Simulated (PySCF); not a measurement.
```xyz
26

C     4.1159    0.1090    0.0094
C     2.8219    0.1117    0.8144
C     1.5929    0.0997   -0.0917
C     0.2917    0.0922    0.7000
P    -1.1362    0.2684   -0.4541
C    -1.2543   -1.3287   -1.3509
O    -1.0247    1.4229   -1.3548
C    -2.6147    0.3393    0.6508
C    -3.8762    0.5218   -0.1785
H     4.9782    0.1104    0.6721
H     4.1694    0.9894   -0.6268
H     4.1704   -0.7740   -0.6241
H     2.7914    0.9984    1.4517
H     2.7969   -0.7659    1.4660
H     1.5982    0.9816   -0.7366
H     1.6337   -0.7808   -0.7378
H     0.1951   -0.8144    1.2983
H     0.2596    0.9550    1.3717
H    -1.3088   -2.1775   -0.6766
H    -0.3818   -1.4158   -1.9949
H    -2.1390   -1.2944   -1.9829
H    -2.6711   -0.5507    1.2775
H    -2.4643    1.2097    1.2953
H    -3.7212    1.3230   -0.8990
H    -4.1210   -0.3878   -0.7230
H    -4.7230    0.7802    0.4546
```

Geometry: GFN2-xTB.

Method: PBE0/pcSseg-1, SCF density, gas phase, non-relativistic (PySCF 2.14.0).

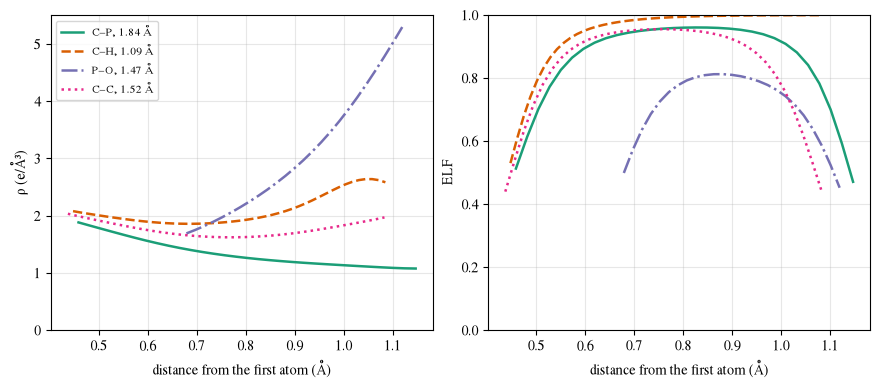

C7H17OP. Electron density and electron localisation function along straight lines between neighbouring atoms. The curves leave out the atomic cores.

### What kind of bonding do the profiles show?

C–P (1.84 Å): the density is about 1.2 e/Å³ at the midpoint; the ELF peaks at about 0.95 between the atoms: localised, covalent bonding.
C–H (1.09 Å): the density is about 2 e/Å³ at the midpoint; the ELF climbs to about 1 towards the hydrogen, as it does in any bond to H; an ordinary covalent bond to hydrogen.
P–O (1.47 Å): ρ is about 1.9 e/Å³ halfway; the ELF peaks at about 0.80 between the atoms; a polar covalent bond.
C–C (1.52 Å): the density is about 1.6 e/Å³ at the midpoint; the ELF peaks at about 0.95 between the atoms, as expected for a shared electron pair.

The PBE0/pcSseg-1 NMR shielding run behind this (26 atoms in its input) took 81 s of wall time on one thread of Arm Neoverse V1, with a peak memory of 1.2 GiB. The host was shared with other jobs.
